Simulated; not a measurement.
## Run report: Ga32As32H (charge +1), geometry relaxation (part 1 of 2)

Ga32As32H (defect cell, 65 atoms in the cell, total charge +1), computed with DFT, PBEsol, PAW, plane waves.

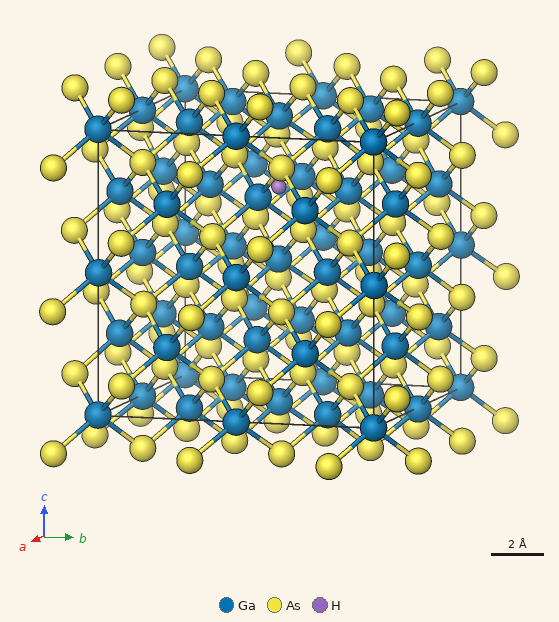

The structure as given in the input (ball-and-stick view of the cell of the calculation, seen slightly off an axis; bonded neighbours outside the cell are drawn too). An atom can appear more than once, as a periodic image.

**The input**
```yaml
crystal:
  lattice:
    - [11.320000, 0.000000, 0.000000]
    - [0.000000, 11.320000, 0.000000]
    - [0.000000, 0.000000, 11.320000]
  atoms:
    - { symbol: Ga, position: [0.999605, 0.999083, 0.001223] }
    - { symbol: Ga, position: [0.000376, 0.001348, 0.499218] }
    - { symbol: Ga, position: [0.999094, 0.500340, 0.999012] }
    - { symbol: Ga, position: [0.999361, 0.500573, 0.504569] }
    - { symbol: Ga, position: [0.498878, 0.002373, 0.996484] }
    - { symbol: Ga, position: [0.498968, 0.002860, 0.499355] }
    - { symbol: Ga, position: [0.500153, 0.499172, 0.999411] }
    - { symbol: Ga, position: [0.501735, 0.496643, 0.498927] }
    - { symbol: Ga, position: [0.249448, 0.251003, 0.003267] }
    - { symbol: Ga, position: [0.248989, 0.252061, 0.497894] }
    - { symbol: Ga, position: [0.251946, 0.751177, 0.999600] }
    - { symbol: Ga, position: [0.253115, 0.747591, 0.498297] }
    - { symbol: Ga, position: [0.749326, 0.251892, 0.001500] }
    - { symbol: Ga, position: [0.750352, 0.252856, 0.497185] }
    - { symbol: Ga, position: [0.751724, 0.754103, 0.001363] }
    - { symbol: Ga, position: [0.751384, 0.753144, 0.499985] }
    - { symbol: Ga, position: [0.248778, 0.997919, 0.249159] }
    - { symbol: Ga, position: [0.252606, 0.000114, 0.748558] }
    - { symbol: Ga, position: [0.250416, 0.499486, 0.249655] }
    - { symbol: Ga, position: [0.250563, 0.502672, 0.752239] }
    - { symbol: Ga, position: [0.747604, 0.997978, 0.251593] }
    - { symbol: Ga, position: [0.750375, 0.000062, 0.749214] }
    - { symbol: Ga, position: [0.747196, 0.496703, 0.251601] }
    - { symbol: Ga, position: [0.749029, 0.500984, 0.750400] }
    - { symbol: Ga, position: [0.999279, 0.248884, 0.248702] }
    - { symbol: Ga, position: [0.998109, 0.249159, 0.749788] }
    - { symbol: Ga, position: [0.002637, 0.752114, 0.250045] }
    - { symbol: Ga, position: [0.002491, 0.751290, 0.750463] }
    - { symbol: Ga, position: [0.500851, 0.250512, 0.250787] }
    - { symbol: Ga, position: [0.501200, 0.248323, 0.749058] }
    - { symbol: Ga, position: [0.499275, 0.748415, 0.251194] }
    - { symbol: Ga, position: [0.500854, 0.750882, 0.747841] }
    - { symbol: As, position: [0.125647, 0.124337, 0.126047] }
    - { symbol: As, position: [0.127683, 0.123694, 0.625898] }
    - { symbol: As, position: [0.127755, 0.627160, 0.125613] }
    - { symbol: As, position: [0.124782, 0.626505, 0.626250] }
    - { symbol: As, position: [0.623640, 0.122632, 0.123751] }
    - { symbol: As, position: [0.625274, 0.125033, 0.623765] }
    - { symbol: As, position: [0.626339, 0.625092, 0.124532] }
    - { symbol: As, position: [0.625336, 0.626007, 0.624857] }
    - { symbol: As, position: [0.377183, 0.375048, 0.125333] }
    - { symbol: As, position: [0.376604, 0.374555, 0.624499] }
    - { symbol: As, position: [0.374053, 0.873873, 0.126904] }
    - { symbol: As, position: [0.374755, 0.870940, 0.625219] }
    - { symbol: As, position: [0.875796, 0.372375, 0.125814] }
    - { symbol: As, position: [0.874535, 0.375500, 0.624724] }
    - { symbol: As, position: [0.876991, 0.876596, 0.123155] }
    - { symbol: As, position: [0.875672, 0.874054, 0.624510] }
    - { symbol: As, position: [0.373932, 0.121545, 0.374920] }
    - { symbol: As, position: [0.375041, 0.123819, 0.871677] }
    - { symbol: As, position: [0.375764, 0.623641, 0.379705] }
    - { symbol: As, position: [0.374580, 0.626130, 0.877564] }
    - { symbol: As, position: [0.876151, 0.126061, 0.377354] }
    - { symbol: As, position: [0.876508, 0.122644, 0.872969] }
    - { symbol: As, position: [0.876037, 0.625873, 0.373086] }
    - { symbol: As, position: [0.876413, 0.626602, 0.876090] }
    - { symbol: As, position: [0.124598, 0.377123, 0.376326] }
    - { symbol: As, position: [0.123485, 0.371232, 0.876869] }
    - { symbol: As, position: [0.124408, 0.873925, 0.374740] }
    - { symbol: As, position: [0.123748, 0.876605, 0.877992] }
    - { symbol: As, position: [0.624006, 0.375644, 0.373486] }
    - { symbol: As, position: [0.623648, 0.376523, 0.875299] }
    - { symbol: As, position: [0.626913, 0.874961, 0.376556] }
    - { symbol: As, position: [0.626546, 0.870085, 0.873457] }
    - { symbol: H, position: [0.499943, 0.497291, 0.751965] }
  symmetry: { detect: false }
kpoints:
  mp_grid: { grid: [1, 1, 1], shift: [0.25, 0.25, 0.25] }
hamiltonian:
  xc: pbesol
total_charge: 1
scf:
  occupations: { method: fermi_dirac, width: 0.01 }
relax:
  f_tol: 0.03
  max_steps: 80
  escape_saddle: false
  adjacent_minimum: "off"
output:
  forces: true
  eigenvalues: true
  populations: true
  charged_corrections: { epsilon: 12.9 }
```

Machine: 1 × NVIDIA H100 80GB HBM3, 4 threads of AMD EPYC, 45 GiB of memory available, shared host.

Command:
```bash
dft run in.yaml --threads 4 --pin off --max-ram 42750MiB --runs-dir r --events-out ev --progress --plain --backend cuda --devices 0, --max-vram 37GiB
```

**The program's output**
```
Pseudopotentials: kind: paw
Functional definition: PBEsol
  exchange = pbesol_x
  correlation = pbesol_c
Crystal: 65 atoms, lattice volume = 1450.572 Å³
Basis set: ecut = 420 eV, 28353 PW (Γ), exchange–correlation on 160×160×160 points (8 copies of the dense FFT grid, shifted against one another)
Bands: 538, of which v1, the nominal top of the filled ones, is band 448 counted from 1 (447 counted from 0)
Symmetry: 1 space group operations
k-points: 1
Non-local potential: Ga, projectors of the file, l = 0: 2, l = 1: 2, l = 2: 3, l = 3: 1
Non-local potential: As, projectors of the file, l = 0: 2, l = 1: 2, l = 2: 3, l = 3: 1
Non-local potential: H, projectors of the file, l = 0: 2, l = 1: 1
PAW form: soft (Blöchl's): semilocal exchange-correlation on the pseudo side does not see the compensation charge
PAW frozen core: Ga, regenerated for the run's functional, and the local potential with it (the file was generated under x = pbe(κ = 0.804, μ = 0.2195149727645171), c = pbe(β = 0.06672455060314922))
PAW frozen core: As, regenerated for the run's functional, and the local potential with it (the file was generated under x = pbe(κ = 0.804, μ = 0.2195149727645171), c = pbe(β = 0.06672455060314922))
PAW one-centre angular grid: Ga, 590 points (default); XC on 64 Gauss nodes
PAW one-centre angular grid: As, 590 points (default); XC on 64 Gauss nodes
PAW one-centre angular grid: H, 110 points (default); XC on 64 Gauss nodes
Initial density: superposition of atomic densities (neutral atoms scaled as one to the charged cell's electrons: chi_scale 0, normalization atom), corrected by the library's trained network
Initial wavefunctions: pseudopotential atomic-orbital guess
Functional: x = pbesol(κ = 0.804, μ = 0.12345679012345678), c = pbesol(β = 0.046)
SCF iter   1: F=—  HF=-273840.935538 eV  |F-HF|=—  |Δ(HF+E_count)|=         —  Δρ=8.92e-3  dr2=2.35e0  ethr=1.77e-3  ⟨swp⟩=6.0  Hψ=1786  notcnv=0  defer=1
preconditioner: auto → Resta (q_TF=auto, 2.518 Å⁻¹)  ε∞=3.6  [insulator: Δε(μ)=0.487 eV  Ē_g=14.437 eV  σ=0.010 eV  W_gap=1.00  n_scr=388 (ndim 8)  ℏωp=23.4 eV  f_vac=0.088  D(μ)=0.00/eV (n_scr^D=0)  ε∞_Penn≈3.6]
SCF iter   2: F=—  HF=-273840.511118 eV  |F-HF|=—  |Δ(HF+E_count)|=   4.24e-1  Δρ=7.87e-3  dr2=2.72e0  ethr=2.62e-4  ⟨swp⟩=2.0  Hψ=693  notcnv=0  defer=84
preconditioner: auto → LDOS  [insulator: Δε(μ)=0.033 eV  Ē_g=14.372 eV  σ=0.010 eV  W_gap=0.68  n_scr=388 (ndim 8)  ℏωp=23.4 eV  f_vac=0.085  D(μ)=55.37/eV (n_scr^D=460)  ε∞_Penn≈3.7  β→1.0]
SCF iter   3: F=—  HF=-273840.540645 eV  |F-HF|=—  |Δ(HF+E_count)|=   2.95e-2  Δρ=4.81e-3  dr2=6.93e-1  ethr=2.62e-4  ⟨swp⟩=2.0  Hψ=528  notcnv=0  defer=84
SCF iter   4: F=—  HF=-273840.528798 eV  |F-HF|=—  |Δ(HF+E_count)|=   1.18e-2  Δρ=3.20e-3  dr2=9.21e-1  ethr=7.74e-5  ⟨swp⟩=3.0  Hψ=694  notcnv=0  defer=84
SCF iter   5: F=—  HF=-273840.435664 eV  |F-HF|=—  |Δ(HF+E_count)|=   9.31e-2  Δρ=1.34e-3  dr2=7.58e-2  ethr=7.74e-5  ⟨swp⟩=2.0  Hψ=534  notcnv=0  defer=84
SCF iter   6: F=—  HF=-273840.436466 eV  |F-HF|=—  |Δ(HF+E_count)|=   8.02e-4  Δρ=1.82e-3  dr2=1.08e-1  ethr=8.46e-6  ⟨swp⟩=2.0  Hψ=528  notcnv=0  defer=84
SCF iter   7: F=—  HF=-273840.441392 eV  |F-HF|=—  |Δ(HF+E_count)|=   4.93e-3  Δρ=1.80e-3  dr2=1.19e-1  ethr=8.46e-6  ⟨swp⟩=2.0  Hψ=556  notcnv=0  defer=84
SCF iter   8: F=—  HF=-273840.441473 eV  |F-HF|=—  |Δ(HF+E_count)|=   8.06e-5  Δρ=1.54e-3  dr2=8.78e-2  ethr=8.46e-6  ⟨swp⟩=1.0  Hψ=454  notcnv=0  defer=84
SCF iter   9: F=—  HF=-273840.440320 eV  |F-HF|=—  |Δ(HF+E_count)|=   1.15e-3  Δρ=5.86e-4  dr2=1.32e-2  ethr=8.46e-6  ⟨swp⟩=1.0  Hψ=454  notcnv=0  defer=84
SCF iter  10: F=—  HF=-273840.432827 eV  |F-HF|=—  |Δ(HF+E_count)|=   7.49e-3  Δρ=3.66e-5  dr2=6.35e-5  ethr=1.47e-6  ⟨swp⟩=1.0  Hψ=538  notcnv=0  defer=84
SCF iter  11: F=—  HF=-273840.432824 eV  |F-HF|=—  |Δ(HF+E_count)|=   3.54e-6  Δρ=3.62e-5  dr2=7.78e-5  ethr=2.51e-9  ⟨swp⟩=11.0  Hψ=2683  notcnv=0
SCF iter  12: F=—  HF=-273840.432820 eV  |F-HF|=—  |Δ(HF+E_count)|=   3.55e-6  Δρ=4.99e-5  dr2=1.07e-4  ethr=7.09e-9  ⟨swp⟩=2.0  Hψ=523  notcnv=0
SCF iter  13: F=—  HF=-273840.432817 eV  |F-HF|=—  |Δ(HF+E_count)|=   3.61e-6  Δρ=3.59e-5  dr2=4.41e-5  ethr=7.09e-9  ⟨swp⟩=2.0  Hψ=523  notcnv=0
SCF iter  14: F=-273840.432806 eV  HF=-273840.432815 eV  |F-HF|=9.24e-6  |Δ(HF+E_count)|=   1.64e-6  Δρ=1.78e-5  dr2=1.09e-5  ethr=2.51e-9  ⟨swp⟩=5.0  Hψ=1887  notcnv=0
SCF 1 converged in 14 iterations: F = -273840.432806 eV  dr2 = 1.09e-5
  greatest PAW one-centre occupation: 0.999 electrons in one spin orbital (limit 2), on the As atom at site 51 (counted from 0), in its partial waves of l = 2
relax step   1: F+E_penalty+E_count = -273840.43280591 eV  Δ(F+E_penalty+E_count) = +0.000e0 eV  max|allowed force component| = 5.898e-1 eV/Å  Δτ_max = 0.0000 Å  (14 SCF iters, dr2 threshold 2.25e-5 eV, accepted)
Initial density: handed on by an earlier stage of this run
Initial wavefunctions: those handed on with the density
iter 1 solved again at ethr=2.48e-5 eV; its pass at ethr=3.10e-3 eV (dr2=2.22e-1 eV) is discarded
SCF iter   1: F=—  HF=-273840.900425 eV  |F-HF|=—  |Δ(HF+E_count)|=         —  Δρ=3.83e-3  dr2=2.13e-1  ethr=2.48e-5  ⟨swp⟩=2.0  Hψ=1481  notcnv=0  defer=84
preconditioner: auto → Resta (q_TF=auto, 2.518 Å⁻¹)  ε∞=3.7  [insulator: Δε(μ)=0.188 eV  Ē_g=14.354 eV  σ=0.010 eV  W_gap=1.00  n_scr=388 (ndim 8)  ℏωp=23.4 eV  f_vac=0.073  D(μ)=0.03/eV (n_scr^D=0)  ε∞_Penn≈3.7]
SCF iter   2: F=—  HF=-273840.867980 eV  |F-HF|=—  |Δ(HF+E_count)|=   3.24e-2  Δρ=1.89e-3  dr2=4.93e-2  ethr=2.38e-5  ⟨swp⟩=3.0  Hψ=561  notcnv=0  defer=84
preconditioner: auto → LDOS  [insulator: Δε(μ)=0.073 eV  Ē_g=14.350 eV  σ=0.010 eV  W_gap=0.95  n_scr=388 (ndim 8)  ℏωp=23.4 eV  f_vac=0.074  D(μ)=10.36/eV (n_scr^D=32)  ε∞_Penn≈3.7  β→1.0]
SCF iter   3: F=—  HF=-273840.865292 eV  |F-HF|=—  |Δ(HF+E_count)|=   2.69e-3  Δρ=4.70e-4  dr2=7.14e-3  ethr=5.51e-6  ⟨swp⟩=3.0  Hψ=910  notcnv=0  defer=84
relax step   2: F+E_penalty+E_count = -273840.86263105 eV  Δ(F+E_penalty+E_count) = -4.298e-1 eV  max|allowed force component| = 5.758e-1 eV/Å  Δτ_max = 0.1546 Å  (7 SCF iters, dr2 threshold 2.17e-5 eV, accepted)
preconditioner: auto → Resta (q_TF=auto, 2.518 Å⁻¹)  ε∞=3.7  [insulator: Δε(μ)=0.299 eV  Ē_g=14.356 eV  σ=0.010 eV  W_gap=1.00  n_scr=388 (ndim 8)  ℏωp=23.4 eV  f_vac=0.074  D(μ)=0.00/eV (n_scr^D=0)  ε∞_Penn≈3.7]
relax step   3: F+E_penalty+E_count = -273841.08657572 eV  Δ(F+E_penalty+E_count) = -2.239e-1 eV  max|allowed force component| = 8.771e-1 eV/Å  Δτ_max = 0.1963 Å  (5 SCF iters, dr2 threshold 2.07e-5 eV, accepted)
preconditioner: auto → Resta (q_TF=auto, 2.518 Å⁻¹)  ε∞=3.7  [insulator: Δε(μ)=0.494 eV  Ē_g=14.357 eV  σ=0.010 eV  W_gap=1.00  n_scr=388 (ndim 8)  ℏωp=23.4 eV  f_vac=0.074  D(μ)=0.00/eV (n_scr^D=0)  ε∞_Penn≈3.7]
relax step   4: F+E_penalty+E_count = -273841.31458908 eV  Δ(F+E_penalty+E_count) = -2.280e-1 eV  max|allowed force component| = 8.520e-1 eV/Å  Δτ_max = 0.1951 Å  (4 SCF iters, dr2 threshold 1.00e-4 eV, accepted)
preconditioner: auto → Resta (q_TF=auto, 2.518 Å⁻¹)  ε∞=3.7  [insulator: Δε(μ)=0.707 eV  Ē_g=14.364 eV  σ=0.010 eV  W_gap=1.00  n_scr=388 (ndim 8)  ℏωp=23.4 eV  f_vac=0.074  D(μ)=0.00/eV (n_scr^D=0)  ε∞_Penn≈3.7]
relax step   5: F+E_penalty+E_count = -273841.54190600 eV  Δ(F+E_penalty+E_count) = -2.273e-1 eV  max|allowed force component| = 5.593e-1 eV/Å  Δτ_max = 0.1951 Å  (5 SCF iters, dr2 threshold 1.00e-4 eV, accepted)
preconditioner: auto → Resta (q_TF=auto, 2.518 Å⁻¹)  ε∞=3.6  [insulator: Δε(μ)=0.927 eV  Ē_g=14.376 eV  σ=0.010 eV  W_gap=1.00  n_scr=388 (ndim 8)  ℏωp=23.4 eV  f_vac=0.074  D(μ)=0.00/eV (n_scr^D=0)  ε∞_Penn≈3.6]
relax step   6: F+E_penalty+E_count = -273841.70486947 eV  Δ(F+E_penalty+E_count) = -1.630e-1 eV  max|allowed force component| = 6.904e-1 eV/Å  Δτ_max = 0.1955 Å  (5 SCF iters, dr2 threshold 1.00e-4 eV, accepted)
preconditioner: auto → Resta (q_TF=auto, 2.518 Å⁻¹)  ε∞=3.7  [insulator: Δε(μ)=1.132 eV  Ē_g=14.372 eV  σ=0.010 eV  W_gap=1.00  n_scr=388 (ndim 8)  ℏωp=23.4 eV  f_vac=0.074  D(μ)=0.00/eV (n_scr^D=0)  ε∞_Penn≈3.7]
relax step   7: F+E_penalty+E_count = -273841.87106380 eV  Δ(F+E_penalty+E_count) = -1.662e-1 eV  max|allowed force component| = 6.509e-1 eV/Å  Δτ_max = 0.2000 Å  (5 SCF iters, dr2 threshold 1.00e-4 eV, accepted)
preconditioner: auto → Resta (q_TF=auto, 2.518 Å⁻¹)  ε∞=3.7  [insulator: Δε(μ)=1.235 eV  Ē_g=14.373 eV  σ=0.010 eV  W_gap=1.00  n_scr=388 (ndim 8)  ℏωp=23.4 eV  f_vac=0.074  D(μ)=0.00/eV (n_scr^D=0)  ε∞_Penn≈3.7]
relax step   8: F+E_penalty+E_count = -273842.02390123 eV  Δ(F+E_penalty+E_count) = -1.528e-1 eV  max|allowed force component| = 2.386e-1 eV/Å  Δτ_max = 0.1943 Å  (5 SCF iters, dr2 threshold 1.00e-4 eV, accepted)
preconditioner: auto → Resta (q_TF=auto, 2.518 Å⁻¹)  ε∞=3.6  [insulator: Δε(μ)=1.258 eV  Ē_g=14.380 eV  σ=0.010 eV  W_gap=1.00  n_scr=388 (ndim 8)  ℏωp=23.4 eV  f_vac=0.074  D(μ)=0.00/eV (n_scr^D=0)  ε∞_Penn≈3.6]
relax step   9: F+E_penalty+E_count = -273842.14139549 eV  Δ(F+E_penalty+E_count) = -1.175e-1 eV  max|allowed force component| = 1.978e-1 eV/Å  Δτ_max = 0.2000 Å  (6 SCF iters, dr2 threshold 7.65e-6 eV, accepted)
preconditioner: auto → Resta (q_TF=auto, 2.518 Å⁻¹)  ε∞=3.6  [insulator: Δε(μ)=1.259 eV  Ē_g=14.384 eV  σ=0.010 eV  W_gap=1.00  n_scr=388 (ndim 8)  ℏωp=23.4 eV  f_vac=0.075  D(μ)=0.00/eV (n_scr^D=0)  ε∞_Penn≈3.6]
relax step  10: F+E_penalty+E_count = -273842.21636380 eV  Δ(F+E_penalty+E_count) = -7.497e-2 eV  max|allowed force component| = 2.065e-1 eV/Å  Δτ_max = 0.1956 Å  (6 SCF iters, dr2 threshold 5.25e-6 eV, accepted)
preconditioner: auto → Resta (q_TF=auto, 2.518 Å⁻¹)  ε∞=3.6  [insulator: Δε(μ)=1.246 eV  Ē_g=14.386 eV  σ=0.010 eV  W_gap=1.00  n_scr=388 (ndim 8)  ℏωp=23.4 eV  f_vac=0.075  D(μ)=0.00/eV (n_scr^D=0)  ε∞_Penn≈3.6]
relax step  11: F+E_penalty+E_count = -273842.24656679 eV  Δ(F+E_penalty+E_count) = -3.020e-2 eV  max|allowed force component| = 5.336e-2 eV/Å  Δτ_max = 0.2000 Å  (5 SCF iters, dr2 threshold 2.93e-5 eV, accepted)
preconditioner: auto → Resta (q_TF=auto, 2.518 Å⁻¹)  ε∞=3.6  [insulator: Δε(μ)=1.226 eV  Ē_g=14.390 eV  σ=0.010 eV  W_gap=1.00  n_scr=388 (ndim 8)  ℏωp=23.4 eV  f_vac=0.075  D(μ)=0.00/eV (n_scr^D=0)  ε∞_Penn≈3.6]
relax step  12: F+E_penalty+E_count = -273842.25088169 eV  Δ(F+E_penalty+E_count) = -4.315e-3 eV  max|allowed force component| = 1.441e-1 eV/Å  Δτ_max = 0.2000 Å  (8 SCF iters, accepted)
preconditioner: auto → Resta (q_TF=auto, 2.518 Å⁻¹)  ε∞=3.6  [insulator: Δε(μ)=1.227 eV  Ē_g=14.387 eV  σ=0.010 eV  W_gap=1.00  n_scr=388 (ndim 8)  ℏωp=23.4 eV  f_vac=0.075  D(μ)=0.00/eV (n_scr^D=0)  ε∞_Penn≈3.6]
SCF iter   4: F=—  HF=-273842.255113 eV  |F-HF|=—  |Δ(HF+E_count)|=   5.25e-4  Δρ=3.76e-5  dr2=2.63e-5  ethr=2.03e-8  ⟨swp⟩=2.0  Hψ=902  notcnv=0  defer=84
SCF iter   5: F=—  HF=-273842.255106 eV  |F-HF|=—  |Δ(HF+E_count)|=   7.55e-6  Δρ=1.26e-5  dr2=2.95e-6  ethr=2.93e-9  ⟨swp⟩=2.0  Hψ=902  notcnv=0  defer=84
SCF iter   6: F=-273842.255106 eV  HF=-273842.255106 eV  |F-HF|=4.71e-8  |Δ(HF+E_count)|=   1.79e-7  Δρ=4.73e-6  dr2=4.78e-7  ethr=1.55e-10  ⟨swp⟩=11.0  Hψ=2453  notcnv=0
SCF 13 converged in 6 iterations: F = -273842.255106 eV  dr2 = 4.78e-7
  greatest PAW one-centre occupation: 0.999 electrons in one spin orbital (limit 2), on the As atom at site 41 (counted from 0), in its partial waves of l = 2
relax step  13: F+E_penalty+E_count = -273842.25510606 eV  Δ(F+E_penalty+E_count) = -4.224e-3 eV  max|allowed force component| = 3.650e-2 eV/Å  Δτ_max = 0.1039 Å  (6 SCF iters, dr2 threshold 1.39e-6 eV, accepted)
SCF iter   1: F=—  HF=-273842.255471 eV  |F-HF|=—  |Δ(HF+E_count)|=         —  Δρ=5.74e-4  dr2=2.26e-3  ethr=2.19e-6  ⟨swp⟩=3.0  Hψ=1155  notcnv=0  defer=84
preconditioner: auto → Resta (q_TF=auto, 2.518 Å⁻¹)  ε∞=3.6  [insulator: Δε(μ)=1.229 eV  Ē_g=14.384 eV  σ=0.010 eV  W_gap=1.00  n_scr=388 (ndim 8)  ℏωp=23.4 eV  f_vac=0.075  D(μ)=0.00/eV (n_scr^D=0)  ε∞_Penn≈3.6]
SCF iter   2: F=—  HF=-273842.255075 eV  |F-HF|=—  |Δ(HF+E_count)|=   3.96e-4  Δρ=2.94e-4  dr2=5.57e-4  ethr=2.52e-7  ⟨swp⟩=2.0  Hψ=840  notcnv=0  defer=84
SCF iter   3: F=—  HF=-273842.255014 eV  |F-HF|=—  |Δ(HF+E_count)|=   6.11e-5  Δρ=3.47e-5  dr2=2.41e-5  ethr=6.22e-8  ⟨swp⟩=2.0  Hψ=902  notcnv=0  defer=84
SCF iter   4: F=—  HF=-273842.257352 eV  |F-HF|=—  |Δ(HF+E_count)|=   2.34e-3  Δρ=1.50e-5  dr2=3.87e-6  ethr=2.69e-9  ⟨swp⟩=2.0  Hψ=902  notcnv=0  defer=84
SCF iter   5: F=—  HF=-273842.257350 eV  |F-HF|=—  |Δ(HF+E_count)|=   1.76e-6  Δρ=4.68e-6  dr2=4.12e-7  ethr=4.32e-10  ⟨swp⟩=2.0  Hψ=902  notcnv=0  defer=84
SCF iter   6: F=-273842.257350 eV  HF=-273842.257350 eV  |F-HF|=8.91e-9  |Δ(HF+E_count)|=   2.89e-8  Δρ=1.75e-6  dr2=6.99e-8  ethr=1.12e-11  ⟨swp⟩=9.0  Hψ=2433  notcnv=0
SCF 14 converged in 6 iterations: F = -273842.257350 eV  dr2 = 6.99e-8
relax step  14: F+E_penalty+E_count = -273842.25735044 eV  Δ(F+E_penalty+E_count) = -2.244e-3 eV  max|allowed force component| = 3.684e-2 eV/Å  Δτ_max = 0.0331 Å  (6 SCF iters, accepted)
SCF iter   1: F=—  HF=-273842.255124 eV  |F-HF|=—  |Δ(HF+E_count)|=         —  Δρ=1.12e-4  dr2=8.27e-5  ethr=8.41e-8  ⟨swp⟩=2.0  Hψ=1081  notcnv=0  defer=84
preconditioner: auto → Resta (q_TF=auto, 2.518 Å⁻¹)  ε∞=3.6  [insulator: Δε(μ)=1.227 eV  Ē_g=14.384 eV  σ=0.010 eV  W_gap=1.00  n_scr=388 (ndim 8)  ℏωp=23.4 eV  f_vac=0.075  D(μ)=0.00/eV (n_scr^D=0)  ε∞_Penn≈3.6]
SCF iter   2: F=—  HF=-273842.257493 eV  |F-HF|=—  |Δ(HF+E_count)|=   2.37e-3  Δρ=5.77e-5  dr2=2.11e-5  ethr=9.22e-9  ⟨swp⟩=2.0  Hψ=1000  notcnv=0  defer=84
SCF iter   3: F=—  HF=-273842.257491 eV  |F-HF|=—  |Δ(HF+E_count)|=   2.73e-6  Δρ=7.59e-6  dr2=1.02e-6  ethr=2.35e-9  ⟨swp⟩=2.0  Hψ=902  notcnv=0  defer=84
SCF iter   4: F=—  HF=-273842.257490 eV  |F-HF|=—  |Δ(HF+E_count)|=   2.19e-7  Δρ=3.18e-6  dr2=1.72e-7  ethr=1.14e-10  ⟨swp⟩=2.0  Hψ=902  notcnv=0  defer=84
SCF iter   5: F=-273842.257490 eV  HF=-273842.257490 eV  |F-HF|=8.09e-9  |Δ(HF+E_count)|=   4.76e-8  Δρ=1.01e-6  dr2=2.30e-8  ethr=1.12e-11  ⟨swp⟩=9.0  Hψ=2248  notcnv=0
SCF 15 converged in 5 iterations: F = -273842.257490 eV  dr2 = 2.30e-8
relax step  15: F+E_penalty+E_count = -273842.25749028 eV  Δ(F+E_penalty+E_count) = -1.398e-4 eV  max|allowed force component| = 6.203e-3 eV/Å  Δτ_max = 0.0042 Å  (5 SCF iters, accepted)
```

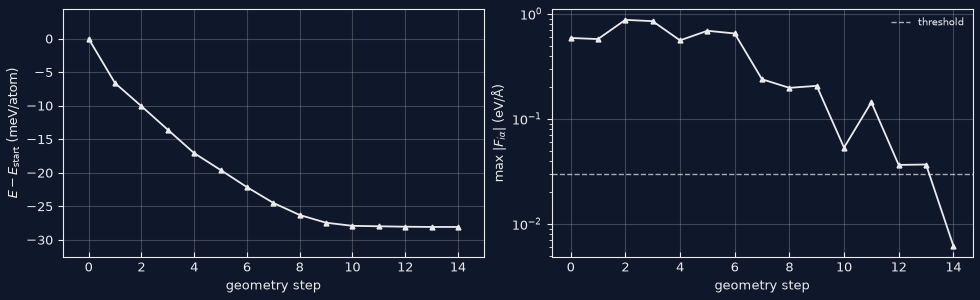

Progress of the relaxation, step by step (the first geometry is step 0 here and step 1 in the log).

Cost: the PBEsol relaxation behind this (65 atoms in its input) needed 61 s on one NVIDIA H100 GPU, with 4 threads of AMD EPYC 7R13. The machine was shared, and the program was a development build.
